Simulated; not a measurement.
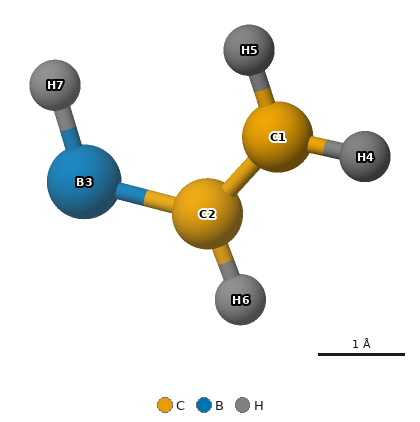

Figure 1. The input geometry (ball-and-stick view, seen at a tilt; atoms are numbered from 1 in the order of the input). Bond lengths as drawn: B–C 1.54 Å, B–H 1.20 Å, C–C 1.34 Å and C–H 1.09 Å.

## Geometry relaxation, with input and output: C₂H₄B

System: C₂H₄B, multiplicity 2.
Method: B3LYP/def2-SVP, UKS.

Figures and captions count atoms from 1; the log counts them from 0 in places.

The input
```yaml
crystal:
  periodic: [false, false, false]
  atoms:
    - {symbol: C, position_ang: [-1.811200, 0.396800, 0.970100]}
    - {symbol: C, position_ang: [-0.942800, -0.124700, 0.097600]}
    - {symbol: B, position_ang: [0.556800, 0.239600, 0.148600]}
    - {symbol: H, position_ang: [-2.871700, 0.158400, 0.964800]}
    - {symbol: H, position_ang: [-1.475800, 1.092700, 1.734300]}
    - {symbol: H, position_ang: [-1.331100, -0.818800, -0.648500]}
    - {symbol: H, position_ang: [0.894500, 1.017600, 1.001800]}
basis:
  gaussian:
    orbitals: def2-SVP
magnetization:
  spin_polarized: true
  initial_magnetization: 1
hamiltonian:
  xc: {name: B3LYP}
relax: {}
```

Machine: 1 thread of Arm Neoverse V1, 24 GiB of memory available, shared host.

Launched with:
```bash
dft run molecule.yaml --threads 1 --pin off --max-ram 3480MiB --events-out events.jsonl --progress --plain --runs-dir runs
```

The program's output
```
The last accepted step is kept in runs//last_step.txt (removed where the run ends without a failure and the disk answers)
Functional definition: B3LYP
  name "B3LYP"
  parameter a0 = 0.2
  parameter ax = 0.72
  parameter ac = 0.81
  exchange = (1 - a0 - ax)*slater_x + ax*b88_x + a0*exact_x
  correlation = (1 - ac)*vwn_rpa_c + ac*lyp_c
716 factors; integrals over basis functions are off by at most 4.0e-4 eV
mean field evaluation 1: about -2799.2501 eV, gradient 4.0e1 eV
mean field evaluation 2: about -2736.5072 eV, gradient 9.8e1 eV
mean field evaluation 4: about -2807.6852 eV, gradient 1.8e1 eV
mean field evaluation 8: about -2810.2184 eV, gradient 4.6e-1 eV
mean field evaluation 16: about -2810.2484 eV, gradient 3.8e-3 eV
mean field -2810.24840322 eV, -103.2747239636 hartree, gradient 4.1e-5 eV, S^2 0.751689; 2 other end points of the search recorded, 0 dependent functions left out
the calculation of the forces begins
reference -2810.24860927 eV, -103.2747315358 hartree; 11, 10 occupied and 51, 52 virtual orbitals, 716 factors
relax step   1: F+E_penalty+E_count = -2810.24840322 eV  Δ(F+E_penalty+E_count) = +0.000e0 eV  max|allowed force component| = 7.299e-1 eV/Å  Δτ_max = 0.0000 Å  (45 SCF iters, accepted)
these checks for a lower state are left out or cut short: starts, cluster_reference, orbital_swaps, neighbouring_geometries, increment
716 factors; integrals over basis functions are off by at most 4.2e-4 eV
mean field evaluation 32: about -2810.3034 eV, gradient 8.3e-5 eV
mean field -2810.30338995 eV, -103.2767446885 hartree, gradient 1.5e-5 eV, S^2 0.751708; 0 other end points of the search recorded, 0 dependent functions left out
[... from here on the field's lines of each further geometry are left out, up to the last ...]
relax step   2: F+E_penalty+E_count = -2810.30338995 eV  Δ(F+E_penalty+E_count) = -5.499e-2 eV  max|allowed force component| = 3.240e-1 eV/Å  Δτ_max = 0.1170 Å  (33 SCF iters, accepted)
relax step   3: F+E_penalty+E_count = -2810.30703234 eV  Δ(F+E_penalty+E_count) = -3.642e-3 eV  max|allowed force component| = 7.405e-2 eV/Å  Δτ_max = 0.0254 Å  (37 SCF iters, accepted)
relax step   4: F+E_penalty+E_count = -2810.30607813 eV  Δ(F+E_penalty+E_count) = +9.542e-4 eV  max|allowed force component| = 1.707e-1 eV/Å  Δτ_max = 0.0235 Å  (35 SCF iters, rejected (line search))
relax step   5: F+E_penalty+E_count = -2810.30807419 eV  Δ(F+E_penalty+E_count) = -1.042e-3 eV  max|allowed force component| = 2.526e-2 eV/Å  Δτ_max = 0.0114 Å  (31 SCF iters, accepted)
relax step   6: F+E_penalty+E_count = -2810.30879984 eV  Δ(F+E_penalty+E_count) = -7.257e-4 eV  max|allowed force component| = 2.804e-2 eV/Å  Δτ_max = 0.0210 Å  (35 SCF iters, accepted)
relax step   7: F+E_penalty+E_count = -2810.32353803 eV  Δ(F+E_penalty+E_count) = -1.474e-2 eV  max|allowed force component| = 2.925e-1 eV/Å  Δτ_max = 0.1157 Å  (40 SCF iters, accepted)
relax step   8: F+E_penalty+E_count = -2810.32931910 eV  Δ(F+E_penalty+E_count) = -5.781e-3 eV  max|allowed force component| = 1.873e-1 eV/Å  Δτ_max = 0.0223 Å  (37 SCF iters, accepted)
relax step   9: F+E_penalty+E_count = -2810.33496834 eV  Δ(F+E_penalty+E_count) = -5.649e-3 eV  max|allowed force component| = 6.383e-1 eV/Å  Δτ_max = 0.1217 Å  (39 SCF iters, accepted)
relax step  10: F+E_penalty+E_count = -2810.34310942 eV  Δ(F+E_penalty+E_count) = -8.141e-3 eV  max|allowed force component| = 1.566e-1 eV/Å  Δτ_max = 0.0494 Å  (36 SCF iters, accepted)
relax step  11: F+E_penalty+E_count = -2810.34745984 eV  Δ(F+E_penalty+E_count) = -4.350e-3 eV  max|allowed force component| = 2.590e-1 eV/Å  Δτ_max = 0.0486 Å  (36 SCF iters, accepted)
relax step  12: F+E_penalty+E_count = -2810.32862498 eV  Δ(F+E_penalty+E_count) = +1.883e-2 eV  max|allowed force component| = 7.319e-1 eV/Å  Δτ_max = 0.1506 Å  (36 SCF iters, rejected (line search))
relax step  13: F+E_penalty+E_count = -2810.35243721 eV  Δ(F+E_penalty+E_count) = -4.977e-3 eV  max|allowed force component| = 7.199e-2 eV/Å  Δτ_max = 0.0620 Å  (36 SCF iters, accepted)
relax step  14: F+E_penalty+E_count = -2810.35396225 eV  Δ(F+E_penalty+E_count) = -1.525e-3 eV  max|allowed force component| = 2.364e-1 eV/Å  Δτ_max = 0.0955 Å  (36 SCF iters, accepted)
relax step  15: F+E_penalty+E_count = -2810.35687730 eV  Δ(F+E_penalty+E_count) = -2.915e-3 eV  max|allowed force component| = 1.714e-1 eV/Å  Δτ_max = 0.0109 Å  (32 SCF iters, accepted)
relax step  16: F+E_penalty+E_count = -2810.37025357 eV  Δ(F+E_penalty+E_count) = -1.338e-2 eV  max|allowed force component| = 2.394e-1 eV/Å  Δτ_max = 0.1628 Å  (35 SCF iters, accepted)
relax step  17: F+E_penalty+E_count = -2810.37680867 eV  Δ(F+E_penalty+E_count) = -6.555e-3 eV  max|allowed force component| = 6.090e-1 eV/Å  Δτ_max = 0.1975 Å  (40 SCF iters, accepted)
relax step  18: F+E_penalty+E_count = -2810.37837726 eV  Δ(F+E_penalty+E_count) = -1.569e-3 eV  max|allowed force component| = 7.720e-1 eV/Å  Δτ_max = 0.1420 Å  (36 SCF iters, accepted)
relax step  19: F+E_penalty+E_count = -2810.40708175 eV  Δ(F+E_penalty+E_count) = -2.870e-2 eV  max|allowed force component| = 2.410e-1 eV/Å  Δτ_max = 0.0567 Å  (38 SCF iters, accepted)
relax step  20: F+E_penalty+E_count = -2810.40996231 eV  Δ(F+E_penalty+E_count) = -2.881e-3 eV  max|allowed force component| = 1.549e-1 eV/Å  Δτ_max = 0.0411 Å  (36 SCF iters, accepted)
relax step  21: F+E_penalty+E_count = -2810.41278402 eV  Δ(F+E_penalty+E_count) = -2.822e-3 eV  max|allowed force component| = 1.346e-1 eV/Å  Δτ_max = 0.0238 Å  (36 SCF iters, accepted)
relax step  22: F+E_penalty+E_count = -2810.40334189 eV  Δ(F+E_penalty+E_count) = +9.442e-3 eV  max|allowed force component| = 3.287e-1 eV/Å  Δτ_max = 0.1274 Å  (37 SCF iters, rejected (line search))
relax step  23: F+E_penalty+E_count = -2810.41686788 eV  Δ(F+E_penalty+E_count) = -4.084e-3 eV  max|allowed force component| = 1.003e-1 eV/Å  Δτ_max = 0.0631 Å  (37 SCF iters, accepted)
relax step  24: F+E_penalty+E_count = -2810.41373335 eV  Δ(F+E_penalty+E_count) = +3.135e-3 eV  max|allowed force component| = 2.450e-1 eV/Å  Δτ_max = 0.1000 Å  (37 SCF iters, rejected (line search))
relax step  25: F+E_penalty+E_count = -2810.41823505 eV  Δ(F+E_penalty+E_count) = -1.367e-3 eV  max|allowed force component| = 3.274e-2 eV/Å  Δτ_max = 0.0295 Å  (37 SCF iters, accepted)
relax step  26: F+E_penalty+E_count = -2810.41930451 eV  Δ(F+E_penalty+E_count) = -1.069e-3 eV  max|allowed force component| = 2.667e-2 eV/Å  Δτ_max = 0.0500 Å  (36 SCF iters, accepted)
relax step  27: F+E_penalty+E_count = -2810.41627984 eV  Δ(F+E_penalty+E_count) = +3.025e-3 eV  max|allowed force component| = 3.914e-1 eV/Å  Δτ_max = 0.0732 Å  (36 SCF iters, rejected (line search))
relax step  28: F+E_penalty+E_count = -2810.41972879 eV  Δ(F+E_penalty+E_count) = -4.243e-4 eV  max|allowed force component| = 4.544e-2 eV/Å  Δτ_max = 0.0366 Å  (37 SCF iters, accepted)
relax step  29: F+E_penalty+E_count = -2810.42022500 eV  Δ(F+E_penalty+E_count) = -4.962e-4 eV  max|allowed force component| = 3.848e-2 eV/Å  Δτ_max = 0.0375 Å  (36 SCF iters, accepted)
relax step  30: F+E_penalty+E_count = -2810.42025369 eV  Δ(F+E_penalty+E_count) = -2.869e-5 eV  max|allowed force component| = 4.066e-2 eV/Å  Δτ_max = 0.0126 Å  (29 SCF iters, accepted)
relax step  31: F+E_penalty+E_count = -2810.42031926 eV  Δ(F+E_penalty+E_count) = -6.557e-5 eV  max|allowed force component| = 2.132e-2 eV/Å  Δτ_max = 0.0039 Å  (31 SCF iters, accepted)
the calculation of the forces begins
reference -2810.42055503 eV, -103.2810504261 hartree; 11, 10 occupied and 51, 52 virtual orbitals, 716 factors
relax step  32: F+E_penalty+E_count = -2810.42034839 eV  Δ(F+E_penalty+E_count) = -2.913e-5 eV  max|allowed force component| = 4.347e-3 eV/Å  Δτ_max = 0.0017 Å  (27 SCF iters, accepted)
716 factors; integrals over basis functions are off by at most 4.9e-4 eV
mean field evaluation 256: about -2810.1453 eV, gradient 6.6e0 eV
```

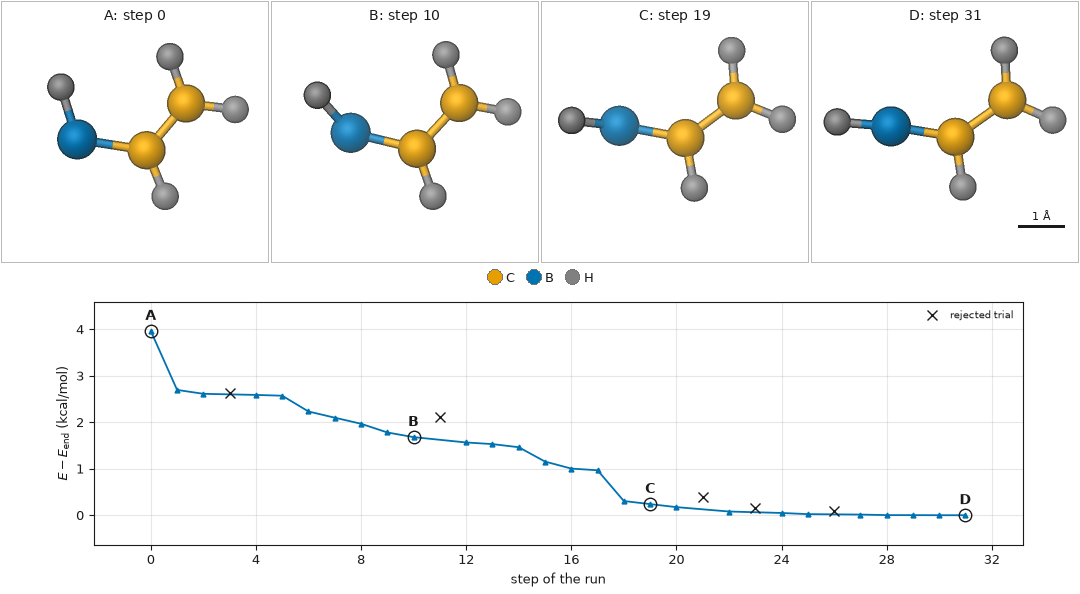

Figure 2. Frames of the relaxation (ball-and-stick view, seen on its broad side) above the curves, on which the letters mark them (the first geometry is step 0 here and step 1 in the log).

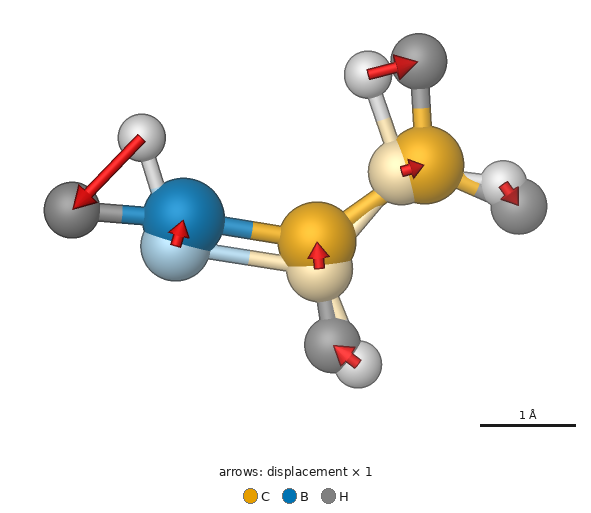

Figure 3. Start (faint) and end (solid) with the displacements as red arrows, at true length (ball-and-stick view, seen on its broad side). The two geometries are laid on each other by the best rigid fit. The largest move after the best rigid fit is that of H7, 1.06 Å. Largest moves by element: H 1.06 Å, B 0.30 Å, C 0.29 Å. Among the contacts that change: C2–B3 1.544 → 1.434 Å, C1–C2 1.337 → 1.391 Å, B3–H7 1.203 → 1.184 Å, C2–H6 1.091 → 1.109 Å. Among the angles that change: C2–B3–H7 116.7° → 175.5°, C1–C2–B3 121.1° → 135.5°, B3–C2–H6 121.2° → 108.3°. After 31 geometry steps the energy has fallen by 3.97 kcal/mol. The largest force component goes from 0.73 to 0.0043 eV/Å. The line search rejected the trial steps at points 3, 11, 21, 23, 26 (counted from 0) and went back. (Atoms are counted from 1 in the order of the input.)

```
mean field -2810.42034839 eV, -103.2810428320 hartree, gradient 1.6e-5 eV, S^2 0.774123; 3 other end points of the search recorded, 0 dependent functions left out
the calculation of the forces begins
reference -2810.42055503 eV, -103.2810504261 hartree; 11, 10 occupied and 51, 52 virtual orbitals, 716 factors
Total energy: -2810.42055503 eV, -103.2810504261 hartree
Atom 0 at    -2.051134     0.369334     1.066903 Å, force     0.004347     0.001217     0.000227 eV/Å
Atom 1 at    -0.921369     0.083822     0.308154 Å, force    -0.003176     0.001027     0.002359 eV/Å
Atom 2 at     0.467030     0.436294     0.370079 Å, force     0.000865     0.000166    -0.000052 eV/Å
Atom 3 at    -3.028243    -0.037194     0.799259 Å, force    -0.003525    -0.001115    -0.000611 eV/Å
Atom 4 at    -1.999589     1.007195     1.952463 Å, force     0.000260    -0.000726    -0.000888 eV/Å
Atom 5 at    -1.074550    -0.572908    -0.572378 Å, force     0.000131    -0.000830    -0.000999 eV/Å
Atom 6 at     1.626555     0.675057     0.344221 Å, force     0.001097     0.000260    -0.000038 eV/Å
Dipole moment:     0.128288    -0.016404    -0.063352 e Å
```

Trajectory as extended XYZ (Å, eV, eV/Å), 15 of the 32 frames kept, from step=1 to step=32
```
7
Properties=species:S:1:pos:R:3:forces:R:3 step=1 energy=-2810.24840
C    -1.8112    0.3968    0.9701   -0.1080   0.2280   0.3177
C    -0.9428   -0.1247    0.0976    0.7151  -0.4421  -0.7299
B     0.5568    0.2396    0.1486   -0.6722   0.1457   0.3515
H    -2.8717    0.1584    0.9648   -0.3529  -0.0865  -0.0139
H    -1.4758    1.0927    1.7343    0.0549   0.2263   0.2588
H    -1.3311   -0.8188   -0.6485   -0.1437  -0.1836  -0.1882
H     0.8945    1.0176    1.0018    0.5067   0.1123   0.0041
7
Properties=species:S:1:pos:R:3:forces:R:3 step=3 energy=-2810.30703
C    -1.8394    0.3979    0.9694    0.0192  -0.0741   0.0425
C    -0.9520   -0.1255    0.0950    0.0663   0.0580   0.0347
B     0.5331    0.2583    0.1781   -0.0361   0.0231   0.0501
H    -2.9067    0.1417    0.9586   -0.0087   0.0141  -0.0217
H    -1.5170    1.0947    1.7513   -0.0175   0.0257  -0.0219
H    -1.3298   -0.8293   -0.6581    0.0024   0.0101  -0.0116
H     1.0305    1.0237    0.9744   -0.0257  -0.0569  -0.0721
7
Properties=species:S:1:pos:R:3:forces:R:3 step=5 energy=-2810.30807
C    -1.8407    0.3939    0.9743   -0.0017  -0.0140  -0.0096
C    -0.9503   -0.1235    0.0991   -0.0098   0.0244   0.0253
B     0.5328    0.2567    0.1795    0.0019  -0.0093   0.0008
H    -2.9091    0.1401    0.9548    0.0150  -0.0003  -0.0031
H    -1.5251    1.0980    1.7528   -0.0083  -0.0049  -0.0072
H    -1.3267   -0.8243   -0.6578   -0.0027   0.0036   0.0012
H     1.0377    1.0208    0.9661    0.0055   0.0006  -0.0074
7
Properties=species:S:1:pos:R:3:forces:R:3 step=8 energy=-2810.32932
C    -1.8606    0.4005    0.9743   -0.0509   0.0306   0.0820
C    -0.9550   -0.0798    0.0914    0.1072  -0.0639  -0.1873
B     0.5370    0.1568    0.2954   -0.1162   0.0569   0.1698
H    -2.9165    0.0971    0.9589    0.0630  -0.0021   0.0150
H    -1.5695    1.0964    1.7700   -0.0067  -0.0125  -0.0177
H    -1.3167   -0.7741   -0.6805   -0.0063   0.0346   0.0191
H     1.1000    1.0647    0.8592    0.0100  -0.0436  -0.0809
7
Properties=species:S:1:pos:R:3:forces:R:3 step=10 energy=-2810.34311
C    -1.8717    0.4015    0.9745   -0.0688   0.0359   0.0930
C    -0.9546   -0.0703    0.0927    0.0509  -0.0255  -0.1199
B     0.5174    0.1368    0.3627    0.0252   0.1529   0.1309
H    -2.9225    0.0865    0.9511    0.0367  -0.0053   0.0159
H    -1.5911    1.0871    1.7837   -0.0143  -0.0236  -0.0426
H    -1.3076   -0.7551   -0.6911    0.0259   0.0223   0.0190
H     1.1488    1.0751    0.7951   -0.0556  -0.1566  -0.0963
7
Properties=species:S:1:pos:R:3:forces:R:3 step=12 energy=-2810.32863 accepted=F
C    -1.9160    0.3987    0.9858    0.2168   0.0098  -0.3694
C    -0.9588   -0.0207    0.0906    0.2304  -0.0318   0.7319
B     0.4871    0.1490    0.4776   -0.4296   0.1043  -0.4828
H    -2.9443    0.0235    0.9629   -0.0206   0.0482  -0.0607
H    -1.6727    1.1023    1.7882   -0.0055  -0.0582   0.0827
H    -1.2676   -0.7123   -0.7039    0.0409  -0.0093  -0.0044
H     1.2909    1.0211    0.6674   -0.0325  -0.0629   0.1027
7
Properties=species:S:1:pos:R:3:forces:R:3 step=14 energy=-2810.35396
C    -1.9166    0.4020    0.9854   -0.0260  -0.0235  -0.0722
C    -0.9536   -0.0378    0.1169    0.0731   0.0205   0.2364
B     0.4868    0.1566    0.4510    0.0746   0.1672  -0.1162
H    -2.9531    0.0520    0.9313    0.0072   0.0214  -0.0253
H    -1.6771    1.0766    1.8140   -0.0086  -0.0087   0.0115
H    -1.2610   -0.7187   -0.6875    0.0140  -0.0045  -0.0165
H     1.2933    1.0308    0.6575   -0.1344  -0.1724  -0.0177
7
Properties=species:S:1:pos:R:3:forces:R:3 step=17 energy=-2810.37681
C    -2.0024    0.3884    1.0330   -0.1248  -0.0953  -0.0303
C    -0.9233   -0.0040    0.2671   -0.0767   0.0905   0.1506
B     0.5214    0.2047    0.4886    0.3422   0.5047  -0.0365
H    -3.0321    0.0771    0.7736    0.4251   0.1248   0.1199
H    -1.8841    0.9991    1.9427   -0.0291  -0.1491  -0.2511
H    -1.1560   -0.6477   -0.6018    0.0724   0.0596   0.0224
H     1.4952    0.9440    0.3654   -0.6090  -0.5352   0.0251
7
Properties=species:S:1:pos:R:3:forces:R:3 step=19 energy=-2810.40708
C    -2.0151    0.3754    1.0466   -0.2410   0.0397   0.0091
C    -0.9157    0.0219    0.3079    0.0533  -0.1293  -0.0074
B     0.5170    0.2361    0.5266   -0.0109   0.0501  -0.0714
H    -3.0281    0.0882    0.7402    0.1231   0.0058   0.0504
H    -1.9287    0.9722    1.9597   -0.0045  -0.0097  -0.0245
H    -1.0971   -0.6131   -0.5823    0.0182   0.0666   0.0251
H     1.4863    0.8810    0.2701    0.0617  -0.0232   0.0189
7
Properties=species:S:1:pos:R:3:forces:R:3 step=21 energy=-2810.41278
C    -2.0318    0.3769    1.0511   -0.0303   0.0060   0.0126
C    -0.9174    0.0394    0.3180    0.1099   0.0027   0.0398
B     0.5152    0.2623    0.5068    0.0171   0.0799  -0.0930
H    -3.0315    0.0561    0.7474    0.0201  -0.0003   0.0042
H    -1.9622    0.9781    1.9622    0.0042  -0.0035  -0.0166
H    -1.0884   -0.5921   -0.5759    0.0135   0.0087  -0.0005
H     1.5347    0.8409    0.2590   -0.1346  -0.0934   0.0536
7
Properties=species:S:1:pos:R:3:forces:R:3 step=23 energy=-2810.41687
C    -2.0414    0.3738    1.0591   -0.0589   0.0498   0.0563
C    -0.9149    0.0599    0.3257   -0.0143  -0.0525  -0.0612
B     0.5033    0.3042    0.4658    0.1003   0.0607  -0.0035
H    -3.0302    0.0262    0.7527   -0.0056  -0.0136   0.0086
H    -1.9890    0.9851    1.9637    0.0103  -0.0029  -0.0035
H    -1.0814   -0.5783   -0.5658    0.0314   0.0035  -0.0132
H     1.5723    0.7908    0.2675   -0.0632  -0.0450   0.0166
7
Properties=species:S:1:pos:R:3:forces:R:3 step=25 energy=-2810.41824
C    -2.0456    0.3754    1.0597   -0.0137   0.0082   0.0109
C    -0.9176    0.0668    0.3194    0.0263  -0.0287  -0.0189
B     0.4969    0.3253    0.4487   -0.0327   0.0234   0.0092
H    -3.0322    0.0099    0.7668    0.0052  -0.0001   0.0014
H    -1.9907    0.9912    1.9608    0.0059   0.0019   0.0008
H    -1.0773   -0.5765   -0.5699    0.0043   0.0065  -0.0021
H     1.5851    0.7694    0.2832    0.0048  -0.0112  -0.0014
7
Properties=species:S:1:pos:R:3:forces:R:3 step=28 energy=-2810.41973
C    -2.0531    0.3711    1.0650    0.0183   0.0101   0.0008
C    -0.9187    0.0812    0.3161   -0.0259  -0.0055   0.0206
B     0.4789    0.3971    0.4047   -0.0129  -0.0215  -0.0454
H    -3.0328   -0.0215    0.7846    0.0127  -0.0015  -0.0023
H    -2.0032    1.0000    1.9570   -0.0034   0.0012   0.0008
H    -1.0713   -0.5712   -0.5684    0.0178   0.0086   0.0028
H     1.6191    0.7050    0.3097   -0.0065   0.0087   0.0228
7
Properties=species:S:1:pos:R:3:forces:R:3 step=30 energy=-2810.42025
C    -2.0516    0.3708    1.0661   -0.0113  -0.0073  -0.0019
C    -0.9227    0.0851    0.3068    0.0057  -0.0165   0.0034
B     0.4659    0.4330    0.3729    0.0407   0.0117  -0.0040
H    -3.0287   -0.0371    0.8000   -0.0031   0.0054   0.0035
H    -1.9972    1.0068    1.9528   -0.0081   0.0010  -0.0029
H    -1.0716   -0.5738   -0.5731   -0.0165   0.0059   0.0014
H     1.6246    0.6768    0.3433   -0.0073  -0.0003   0.0005
7
Properties=species:S:1:pos:R:3:forces:R:3 step=32 energy=-2810.42035
C    -2.0511    0.3693    1.0669    0.0043   0.0012   0.0002
C    -0.9214    0.0838    0.3082   -0.0032   0.0010   0.0024
B     0.4670    0.4363    0.3701    0.0009   0.0002  -0.0001
H    -3.0282   -0.0372    0.7993   -0.0035  -0.0011  -0.0006
H    -1.9996    1.0072    1.9525    0.0003  -0.0007  -0.0009
H    -1.0745   -0.5729   -0.5724    0.0001  -0.0008  -0.0010
H     1.6266    0.6751    0.3442    0.0011   0.0003   0.0000
```

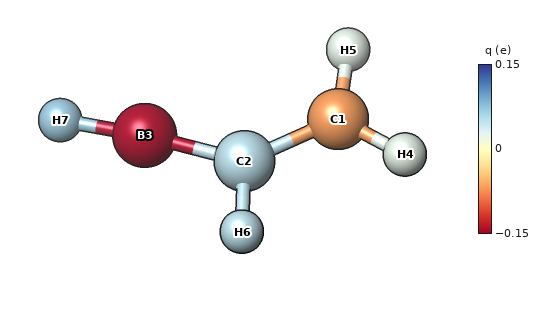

Figure 4. Mulliken charges, as the colour of each atom (ball-and-stick view, seen at a tilt; atoms are numbered from 1 in the order of the input). By element: C −0.07 to +0.05, B −0.14 and H +0.02 to +0.07 e.

Key numbers

- outcome: converged
- total energy: −103.281050 hartree
- basis functions: 62
- largest force: 0.005 eV/Å
- ⟨S²⟩: 0.774
- SCF solution under orbital rotations: stable
- dipole moment: 0.69 D
- wall time: 86 s
- peak memory: 0.13 GiB
